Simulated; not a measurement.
**1 ML Co on Mo(001), 1 substrate layers: which magnetic order is lowest**

Does 1 ML Co on Mo(001), 1 substrate layers prefer parallel or opposed moments?

Program: an electronic-structure code. Level of theory: LDA; plane-wave spin-polarised DFT, collinear, PAW, relaxation of atoms; PAW set soft_1. Results are calculated unless marked as measured.

### Step 1. The structure

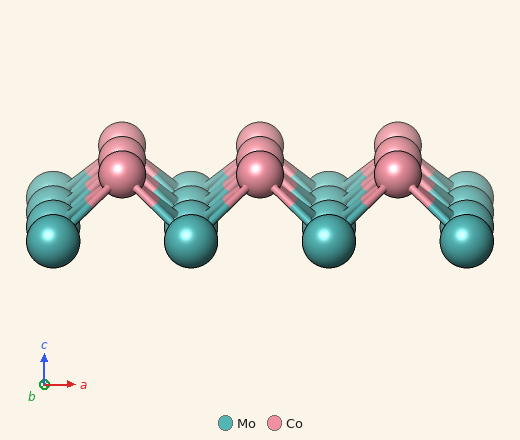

Start, viewed nearly edge on; molybdenum teal, cobalt pink. 3×3×1 cells are drawn. Some periodic images of atoms are drawn too.

The cell holds 2 atoms: 1 Mo and 1 Co. Its edges and angles: a = 3.147 Å, b = 3.147 Å, c = 15.369 Å, α = 90.0°, β = 90.0°, γ = 90.0°. pseudomorphic film on the measured substrate lattice, hard-sphere layer spacings, unrelaxed, 14 A of vacuum. Vacuum lies along c.

### Step 2. A first, coarse relaxation

The free atoms are relaxed at fixed cell.

File input.yaml:

```yaml
crystal:
  lattice:
    - [3.14683, 0.0, 0.0]
    - [0.0, 3.14683, 0.0]
    - [0.0, 0.0, 15.369124]
  atoms:
    - { symbol: Mo, position: [0.0, 0.0, 0.455459] }
    - { symbol: Co, position: [0.5, 0.5, 0.544541], spin: 2.0 }
magnetization:
  spin_polarized: true
kpoints:
  mp_grid: { grid: [8, 8, 1] }
hamiltonian:
  xc: lda
  pseudopotentials: { kind: paw, paw: { folder: soft_1 }, xc_functional: pbe }
scf:
  occupations: { method: fermi_dirac, width: 0.1 }
  lower_state_search: "off"
relax:
  adjacent_minimum: "off"
  f_tol: 0.05
  max_steps: 40
```

Launch:

```bash
dft run input.yaml --threads 4 --pin off --max-ram 8192MiB --backend cpu --events-out ev --progress --plain --runs-dir out
```

Numbers of over 12 decimals in the logs are rounded to 6 here.

What it wrote:

```text
Engine: dft, x86_64-unknown-linux-gnu
Pseudopotentials: kind: paw
Pseudopotential: Mo, paw, valence charge 14, recommended cutoff 420 eV (normal), soft_1/Mo.paw
Pseudopotential: Co, paw, valence charge 17, recommended cutoff 420 eV (normal), soft_1/Co.paw
Functional definition: SPW92
  exchange = slater_x
  correlation = pw_c
Crystal: 2 atoms, lattice volume = 152.193 Å³
Basis set: ecut = 420 eV, 2987 PW (Γ)
Bands: 21, of which v1, the nominal top of the filled ones, is band 16 counted from 1 (15 counted from 0)
Symmetry: 8 space group operations
Space group: P4mm (ITA 99), of the structure as read, at distance tolerance 5.3e-5 Å
Magnetic group: BNS 99.163 (UNI 823), of the structure as read, at distance tolerance 5.3e-5 Å
k-points: 15 of 64
Non-local potential: Mo, projectors of the file, l = 0: 3, l = 1: 2, l = 2: 2, l = 3: 1
Non-local potential: Co, projectors of the file, l = 0: 3, l = 1: 2, l = 2: 3, l = 3: 1
PAW form: soft (Blöchl's): semilocal exchange-correlation on the pseudo side does not see the compensation charge
PAW frozen core: Mo, regenerated for the run's functional, and the local potential with it (the file was generated under x = pbe(κ = 0.804, μ = 0.219515), c = pbe(β = 0.066725))
PAW frozen core: Co, regenerated for the run's functional, and the local potential with it (the file was generated under x = pbe(κ = 0.804, μ = 0.219515), c = pbe(β = 0.066725))
PAW one-centre angular grid: Mo, 590 points (default); XC on 64 Gauss nodes
PAW one-centre angular grid: Co, 590 points (default); XC on 64 Gauss nodes
Initial density: superposition of atomic densities (neutral atoms: chi_scale 0, normalization atom)
Starting moments: Σ|m| = 2 μB on 1 of 2 sites
Initial wavefunctions: pseudopotential atomic-orbital guess
Functional: x = slater, c = lda
SCF iter   1: F=—  HF=-9906.252381 eV  |F-HF|=—  |Δ(HF+E_count)|=         —  Δρ=1.41e-1 (↑4.22e-2 ↓1.41e-1)  dr2=7.99e1  dr2_m=4.40e0  M=0.526 μB ∫|m|=0.552 μB  β_m=0.30  ethr=3.10e-3  ⟨swp⟩=7.1  Hψ=3218  notcnv=0
preconditioner: auto → LDOS  [metal: Δε(μ)=0.052 eV  Ē_g=5.521 eV  σ=0.100 eV  W_gap=0.13  n_scr=22 (ndim 8)  ℏωp=11.7 eV  f_vac=0.645  D(μ)=2.81/eV (n_scr^D=8)]
spin=Collinear: LDOS preconditioning applied to the charge; magnetization (m = ρ↑ − ρ↓) channel mixes plain (no charge-response kernel on spin).
SCF iter   2: F=—  HF=-9902.650906 eV  |F-HF|=—  |Δ(HF+E_count)|=    3.60e0  Δρ=8.60e-2 (↑3.19e-2 ↓8.60e-2)  dr2=3.92e1  dr2_m=1.31e0  M=0.790 μB ∫|m|=0.812 μB  β_m=0.30  ethr=3.10e-3  ⟨swp⟩=3.0  Hψ=1325  notcnv=0
SCF iter   3: F=—  HF=-9901.368630 eV  |F-HF|=—  |Δ(HF+E_count)|=    1.28e0  Δρ=7.68e-2 (↑3.56e-2 ↓7.68e-2)  dr2=2.58e1  dr2_m=7.22e-1  M=1.764 μB ∫|m|=1.952 μB  β_m=1.00  ethr=3.10e-3  ⟨swp⟩=3.5  Hψ=1470  notcnv=0
SCF iter   4: F=—  HF=-9900.966392 eV  |F-HF|=—  |Δ(HF+E_count)|=   4.02e-1  Δρ=6.07e-2 (↑1.14e-2 ↓6.07e-2)  dr2=1.11e1  dr2_m=1.09e0  M=1.201 μB ∫|m|=1.264 μB  β_m=0.30  ethr=3.10e-3  ⟨swp⟩=3.0  Hψ=1328  notcnv=0
SCF iter   5: F=—  HF=-9900.650316 eV  |F-HF|=—  |Δ(HF+E_count)|=   3.16e-1  Δρ=6.48e-3 (↑6.48e-3 ↓3.61e-3)  dr2=1.75e-1  dr2_m=9.00e-3  M=1.588 μB ∫|m|=1.690 μB  β_m=0.30  ethr=3.10e-3  ⟨swp⟩=2.1  Hψ=1031  notcnv=0
SCF iter   6: F=—  HF=-9900.712526 eV  |F-HF|=—  |Δ(HF+E_count)|=   6.22e-2  Δρ=6.04e-3 (↑4.96e-3 ↓6.04e-3)  dr2=3.29e-1  dr2_m=4.24e-3  M=1.666 μB ∫|m|=1.768 μB  β_m=1.00  ethr=5.64e-4  ⟨swp⟩=2.0  Hψ=831  notcnv=0
SCF iter   7: F=—  HF=-9900.726338 eV  |F-HF|=—  |Δ(HF+E_count)|=   1.38e-2  Δρ=3.66e-3 (↑3.49e-3 ↓3.66e-3)  dr2=1.12e-1  dr2_m=1.57e-3  M=1.747 μB ∫|m|=1.836 μB  β_m=1.00  ethr=5.64e-4  ⟨swp⟩=1.3  Hψ=639  notcnv=0
SCF iter   8: F=—  HF=-9900.736283 eV  |F-HF|=—  |Δ(HF+E_count)|=   9.95e-3  Δρ=1.47e-3 (↑1.47e-3 ↓9.00e-4)  dr2=4.65e-3  dr2_m=1.33e-3  M=1.804 μB ∫|m|=1.881 μB  β_m=0.30  ethr=3.61e-4  ⟨swp⟩=1.4  Hψ=642  notcnv=0
[...]
SCF iter  17: F=—  HF=-9900.757043 eV  |F-HF|=—  |Δ(HF+E_count)|=   6.67e-4  Δρ=4.87e-4 (↑3.36e-4 ↓4.87e-4)  dr2=2.17e-4  dr2_m=2.18e-4  M=2.075 μB ∫|m|=2.135 μB  β_m=0.82  ethr=4.25e-8  ⟨swp⟩=2.6  Hψ=1212  notcnv=0
SCF iter  18: F=—  HF=-9900.757216 eV  |F-HF|=—  |Δ(HF+E_count)|=   1.73e-4  Δρ=3.04e-4 (↑1.81e-4 ↓3.04e-4)  dr2=2.30e-4  dr2_m=1.43e-5  M=2.100 μB ∫|m|=2.160 μB  β_m=0.73  ethr=4.25e-8  ⟨swp⟩=2.5  Hψ=1242  notcnv=0
SCF iter  19: F=—  HF=-9900.757200 eV  |F-HF|=—  |Δ(HF+E_count)|=   1.58e-5  Δρ=1.73e-4 (↑6.36e-5 ↓1.73e-4)  dr2=4.19e-5  dr2_m=1.32e-5  M=2.103 μB ∫|m|=2.162 μB  β_m=0.87  ethr=4.25e-8  ⟨swp⟩=3.0  Hψ=2280  notcnv=0
SCF iter  20: F=—  HF=-9900.757212 eV  |F-HF|=—  |Δ(HF+E_count)|=   1.17e-5  Δρ=1.42e-4 (↑5.34e-5 ↓1.42e-4)  dr2=3.38e-5  dr2_m=8.48e-6  M=2.104 μB ∫|m|=2.164 μB  β_m=0.93  ethr=4.25e-8  ⟨swp⟩=3.0  Hψ=1497  notcnv=0
SCF iter  21: F=—  HF=-9900.757220 eV  |F-HF|=—  |Δ(HF+E_count)|=   8.33e-6  Δρ=1.33e-4 (↑5.54e-5 ↓1.33e-4)  dr2=3.68e-5  dr2_m=3.81e-6  M=2.108 μB ∫|m|=2.167 μB  β_m=0.84  ethr=4.25e-8  ⟨swp⟩=3.0  Hψ=1644  notcnv=0
iter 22 did not close the SCF: its close was put off for the exchange–correlation potential of the local minority spin (scf_convergence_deferred on its scf_iter line)
SCF iter  22: F=-9900.757218 eV  HF=-9900.757221 eV  |F-HF|=2.43e-6  |Δ(HF+E_count)|=   4.95e-7  Δρ=3.06e-5 (↑1.97e-5 ↓3.06e-5)  dr2=3.10e-6  dr2_m=8.88e-8  M=2.113 μB ∫|m|=2.171 μB  β_m=0.69  ethr=4.25e-8  ⟨swp⟩=3.3  Hψ=1581  notcnv=0
iter 23 did not close the SCF: its close was put off for an unfilled level that stood over its bar (scf_convergence_deferred on its scf_iter line)
SCF iter  23: F=-9900.757221 eV  HF=-9900.757221 eV  |F-HF|=9.88e-8  |Δ(HF+E_count)|=   1.32e-7  Δρ=4.62e-6 (↑4.62e-6 ↓4.57e-6)  dr2=8.63e-8  dr2_m=4.82e-9  M=2.114 μB ∫|m|=2.172 μB  β_m=0.65  ethr=1.00e-8  ⟨swp⟩=1.9  Hψ=1520  notcnv=0
SCF iter  24: F=-9900.757221 eV  HF=-9900.757221 eV  |F-HF|=1.34e-9  |Δ(HF+E_count)|=   1.79e-7  Δρ=8.02e-7 (↑7.67e-7 ↓8.02e-7)  dr2=2.50e-9  dr2_m=1.70e-10  M=2.114 μB ∫|m|=2.172 μB  ethr=2.78e-10  ⟨swp⟩=1.0  Hψ=1594  notcnv=0
SCF 1 converged in 24 iterations: F = -9900.757221 eV  dr2 = 2.50e-9
[...]
relax step   1: F+E_penalty+E_count = -9900.75722119 eV  Δ(F+E_penalty+E_count) = +0.000e0 eV  max|allowed force component| = 2.399e0 eV/Å  Δτ_max = 0.0000 Å  (24 SCF iters, dr2 threshold 6.25e-5 eV, accepted)
[...]
relax step   2: F+E_penalty+E_count = -9901.40441085 eV  Δ(F+E_penalty+E_count) = -6.472e-1 eV  max|allowed force component| = 4.166e-1 eV/Å  Δτ_max = 0.1950 Å  (15 SCF iters, dr2 threshold 1.00e-4 eV, accepted)
[...]
relax step   4: F+E_penalty+E_count = -9901.41564434 eV  Δ(F+E_penalty+E_count) = -3.663e-4 eV  max|allowed force component| = 6.787e-3 eV/Å  Δτ_max = 0.0047 Å  (16 SCF iters, accepted)
SCF converged after 16 iterations
Magnetization: 0.0000 μB (15.5000 up, 15.5000 down)
Absolute magnetization: 0.0000 μB (∫|ρ↑−ρ↓|, with the PAW one-centre terms)
Spin contamination: 0.0000 ħ² per cell (⟨S²⟩ above its minimum at these occupations)
Per-site moments (μB) at R_I (Å): [(5.160858478091749e-6, 0.993708), (8.538686077481687e-6, 0.993708)]
Free energy (F): -9901.415644 eV
Harris-Foulkes:  -9901.415644 eV  (|F-HF|=2.91e-11)
Internal energy: -9901.270919 eV  (E = F + TS)
E sigma→0 (E₀):  -9901.343282 eV
Entropy (-TS):   -0.144725 eV (-72.362 meV/atom)
Fermi energy:    -0.456523 eV
--- Per-component energies (eV) ---
  E_band       = -912.120931
  E_kinetic    = 709.626303
  E_local      = -20642.598798  (includes V_loc(G=0)·N_el)
  E_nonlocal   = 595.357920
  E_hartree    = 9738.338705
  E_xc         = -261.653768
  E_vxc        = -330.966874  (∫ρ·V_xc dr)
  E_paw        = -4609.040370  (= ΣΔE_a)
  E_vpaw       = -720.216602  (= ΣTr[D̂ρ^β])
  E_aug_tail   = -0.000006  (compensation charges beyond the density's cutoff)
  E_ewald      = 4567.808028
  E_core_change = 0.891067  (= ΣΔE_core)
  E_smearing   = -0.144725  (= −TS)
  E_closure    = 0.000000  (closes the sum)
  Σ components = -9901.415644   (vs F -9901.415644, Δ=0.00e0)
--- Forces (eV/Å), atoms counted from 1 ---
  atom   1  Mo    -0.00000000     0.00000000    -0.00676923
  atom   2  Co     0.00000000    -0.00000000     0.00680394
  max |Σ_I F_I| component: 3.47e-5 eV/Å
--- Relaxed structure (4 steps of the walk, 4 accepted, 0 SCFs on fresh bases) ---
  F+E_penalty+E_count = -9901.41564434 eV   max|allowed force component| = 6.787e-3 eV/Å
  atoms:
    - { symbol: Mo, position: [1.3771309436733945e-17, 0, 0.469972] }
    - { symbol: Co, position: [0.500000, 0.500000, 0.530028] }
```

It took 19 s on 4 threads of Intel Xeon Platinum 8488C (Sapphire Rapids), shared host; peak memory 0.48 GiB; 62 s of CPU time.

The steps of the relaxation:

```csv
step,energy less that of the first step (eV),largest force component (eV/Å)
1,0.0000,2.3989
2,-0.6472,0.4166
3,-0.6581,0.0711
4,-0.6584,0.0068
```

Forces are held to the 8 operations that the run works with; a distortion that breaks them can't arise in this run.

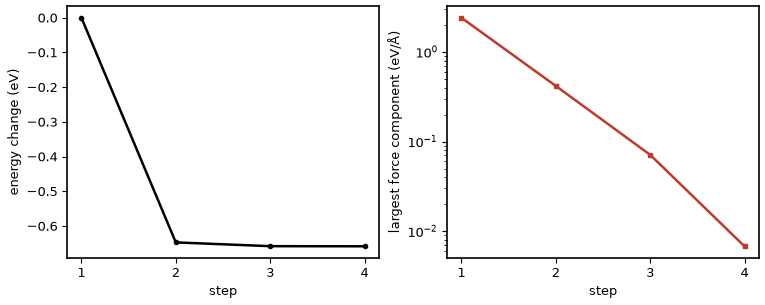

Energy and largest force along the relaxation.

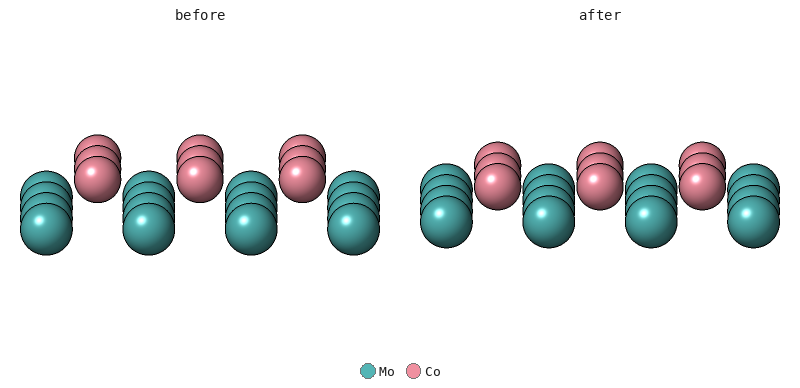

Before and after, at one scale.

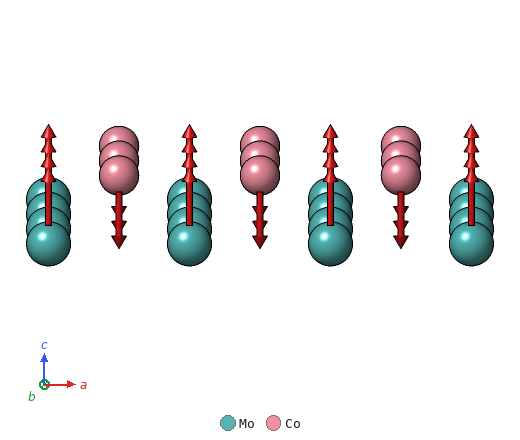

Displacements in the relaxation, exaggerated; the longest in the cell stands for 0.22 Å. 3×3×1 cells are drawn. Some periodic images of atoms are drawn too.

The atoms that moved most (Å):

```csv
atom,dx,dy,dz,length
Mo1,0.000,0.000,0.223,0.223
Co2,0.000,0.000,-0.223,0.223
```

The relaxed structure:

```xyz
2
Lattice="3.1468 0.0000 0.0000 0.0000 3.1468 0.0000 0.0000 0.0000 15.3691" Properties=species:S:1:pos:R:3
Mo    0.0000    0.0000    7.2231
Co    1.5734    1.5734    8.1461
```

The relaxation ends 329 meV an atom lower, with a largest force component of 0.0068 eV/Å.

### Step 3. Relaxation

The relaxation goes on from the geometry reached so far.

input.yaml, the sections that differ from step 2:

```yaml
crystal:
  lattice:
    - [3.14683, 0.0, 0.0]
    - [0.0, 3.14683, 0.0]
    - [0.0, 0.0, 15.369124]
  atoms:
    - { symbol: Mo, position: [0.0, 0.0, 0.4699718] }
    - { symbol: Co, position: [0.5, 0.5, 0.5300282], spin: 2.0 }
kpoints:
  mp_grid: { grid: [10, 10, 1] }
relax:
  adjacent_minimum: "off"
  f_tol: 0.01
  max_steps: 60
# magnetization, hamiltonian, scf: as in step 2
```

What it wrote:

```text
[...]
Crystal: 2 atoms, lattice volume = 152.193 Å³
Basis set: ecut = 420 eV, 2987 PW (Γ)
Bands: 21, of which v1, the nominal top of the filled ones, is band 16 counted from 1 (15 counted from 0)
Symmetry: 8 space group operations
[...]
k-points: 21 of 100
[...]
Starting moments: Σ|m| = 2 μB on 1 of 2 sites
[...]
SCF iter   1: F=—  HF=-9906.354488 eV  |F-HF|=—  |Δ(HF+E_count)|=         —  Δρ=1.27e-1 (↑3.69e-2 ↓1.27e-1)  dr2=5.56e1  dr2_m=3.75e0  M=0.723 μB ∫|m|=0.745 μB  β_m=0.30  ethr=3.10e-3  ⟨swp⟩=7.5  Hψ=4737  notcnv=0
[...]
SCF iter  14: F=—  HF=-9901.406482 eV  |F-HF|=—  |Δ(HF+E_count)|=   1.46e-3  Δρ=3.60e-3 (↑3.60e-3 ↓3.41e-3)  dr2=1.11e-4  dr2_m=1.71e-2  M=0.605 μB ∫|m|=0.642 μB  β_m=0.30  ethr=7.57e-9  ⟨swp⟩=3.4  Hψ=2068  notcnv=0
[...]
spin-set hold released at iteration 14 (site moments contracting): the magnetisation degrees of freedom join the quasi-Newton model from the next iteration; the mixer history was flushed
SCF iter  15: F=—  HF=-9901.407691 eV  |F-HF|=—  |Δ(HF+E_count)|=   1.21e-3  Δρ=3.30e-3 (↑3.21e-3 ↓3.30e-3)  dr2=1.71e-5  dr2_m=1.48e-2  M=0.589 μB ∫|m|=0.622 μB  β_m=0.21  ethr=7.57e-9  ⟨swp⟩=3.0  Hψ=1928  notcnv=0
[...]
SCF iter  29: F=-9901.416626 eV  HF=-9901.416626 eV  |F-HF|=1.15e-9  |Δ(HF+E_count)|=   5.56e-9  Δρ=6.08e-7 (↑6.08e-7 ↓5.02e-7)  dr2=1.65e-9  dr2_m=1.10e-10  M=0.000 μB ∫|m|=0.000 μB  ethr=2.01e-10  ⟨swp⟩=1.2  Hψ=2314  notcnv=0
[...]
SCF 1 converged in 29 iterations: F = -9901.416626 eV  dr2 = 1.65e-9
[...]
relax step   1: F+E_penalty+E_count = -9901.41662622 eV  Δ(F+E_penalty+E_count) = +0.000e0 eV  max|allowed force component| = 1.916e-2 eV/Å  Δτ_max = 0.0000 Å  (29 SCF iters, dr2 threshold 2.50e-6 eV, accepted)
[...]
SCF 2 converged in 12 iterations: F = -9901.416652 eV  dr2 = 1.61e-10
relax step   2: F+E_penalty+E_count = -9901.41665170 eV  Δ(F+E_penalty+E_count) = -2.548e-5 eV  max|allowed force component| = 2.188e-3 eV/Å  Δτ_max = 0.0012 Å  (12 SCF iters, accepted)
SCF converged after 12 iterations
Magnetization: 0.0002 μB (15.5001 up, 15.4999 down)
Absolute magnetization: 0.0002 μB (∫|ρ↑−ρ↓|, with the PAW one-centre terms)
[...]
Per-site moments (μB) at R_I (Å): [(4.4737918152512714e-5, 0.994085), (0.000105462, 0.994085)]
Free energy (F): -9901.416652 eV
[...]
Internal energy: -9901.275108 eV  (E = F + TS)
E sigma→0 (E₀):  -9901.345880 eV
Entropy (-TS):   -0.141544 eV (-70.772 meV/atom)
Fermi energy:    -0.459073 eV
[...]
--- Forces (eV/Å), atoms counted from 1 ---
  atom   1  Mo    -0.00000000     0.00000000    -0.00216604
  atom   2  Co     0.00000000    -0.00000000     0.00220997
  max |Σ_I F_I| component: 4.39e-5 eV/Å
--- Relaxed structure (2 steps of the walk, 2 accepted, 0 SCFs on fresh bases) ---
  F+E_penalty+E_count = -9901.41665170 eV   max|allowed force component| = 2.188e-3 eV/Å
  atoms:
    - { symbol: Mo, position: [0, 0, 0.469894] }
    - { symbol: Co, position: [0.500000, 0.500000, 0.530106] }
```

It took 15 s on 4 threads; peak memory 0.5 GiB; 53 s of CPU time.

No atom moved by 0.005 Å in the relaxation.

### Step 4. Order 1, typed as ferro +

The first start has every moment pointing the same way.

input.yaml, the sections that differ from step 3:

```yaml
crystal:
  lattice:
    - [3.14683, 0.0, 0.0]
    - [0.0, 3.14683, 0.0]
    - [0.0, 0.0, 15.369124]
  atoms:
    - { symbol: Mo, position: [0.0, 0.0, 0.46989419] }
    - { symbol: Co, position: [0.5, 0.5, 0.53010581], spin: 2.0 }
checkpoint:
  write: ground.run
  compress: false
  write_wavefunctions: false
  write_every: 100000
# magnetization, kpoints, hamiltonian, scf: as in step 3
# relax: removed
```

What it wrote:

```text
[...]
Crystal: 2 atoms, lattice volume = 152.193 Å³
Basis set: ecut = 420 eV, 2987 PW (Γ)
Bands: 21, of which v1, the nominal top of the filled ones, is band 16 counted from 1 (15 counted from 0)
Symmetry: 8 space group operations
[...]
k-points: 21 of 100
[...]
Starting moments: Σ|m| = 2 μB on 1 of 2 sites
[...]
SCF iter   1: F=—  HF=-9906.356883 eV  |F-HF|=—  |Δ(HF+E_count)|=         —  Δρ=1.27e-1 (↑3.69e-2 ↓1.27e-1)  dr2=5.57e1  dr2_m=3.76e0  M=0.722 μB ∫|m|=0.745 μB  β_m=0.30  ethr=3.10e-3  ⟨swp⟩=7.5  Hψ=4736  notcnv=0
[...]
SCF iter  30: F=-9901.416652 eV  HF=-9901.416652 eV  |F-HF|=2.89e-10  |Δ(HF+E_count)|=  7.99e-10  Δρ=3.17e-7 (↑2.69e-7 ↓3.17e-7)  dr2=3.99e-10  dr2_m=7.66e-12  M=0.000 μB ∫|m|=0.000 μB  ethr=2.17e-12  ⟨swp⟩=1.1  Hψ=2924  notcnv=0
[...]
SCF 1 converged in 30 iterations: F = -9901.416652 eV  dr2 = 3.99e-10
[...]
SCF converged after 30 iterations
Magnetization: 0.0001 μB (15.5001 up, 15.4999 down)
Absolute magnetization: 0.0001 μB (∫|ρ↑−ρ↓|, with the PAW one-centre terms)
[...]
Per-site moments (μB) at R_I (Å): [(2.3995977410698032e-5, 0.994085), (5.792085001743796e-5, 0.994085)]
Free energy (F): -9901.416652 eV
[...]
Internal energy: -9901.275108 eV  (E = F + TS)
E sigma→0 (E₀):  -9901.345880 eV
Entropy (-TS):   -0.141544 eV (-70.772 meV/atom)
Fermi energy:    -0.459083 eV
[...]
```

It took 9.8 s on 4 threads; peak memory 0.48 GiB; 33 s of CPU time.

In the SCF lines HF is the Harris–Foulkes energy and dr2 the Hartree energy of the density residual, in eV; the loop may stop once dr2 is under the threshold and the program's other checks hold. Hψ counts applications of the Hamiltonian.

Site moment by atom:

```csv
atom,site moment (μB)
Mo1,0.0000
Co2,0.0001
```

The run ends non-magnetic by the rule used here (no moment over 0.15 μB; the largest is 0.000).

(Part 1 of 2 ends here.)

[Logs and program files are shortened in this print: banners, set-up blocks, solver, clock and traceback lines can be left out without a mark of their own.]

[Logs are printed without paths, hosts, clocks, repeated set-up lines and the standing remarks that a program may print on its own settings, such as how far it seeks lower states.]

[Hosts, paths, dates, database ids (printed as entryN), source tags and the programs' standing remarks are cut or masked in the printed files.]

[Where a cell is said to come from a database of computed structures, the database is the Materials Project.]
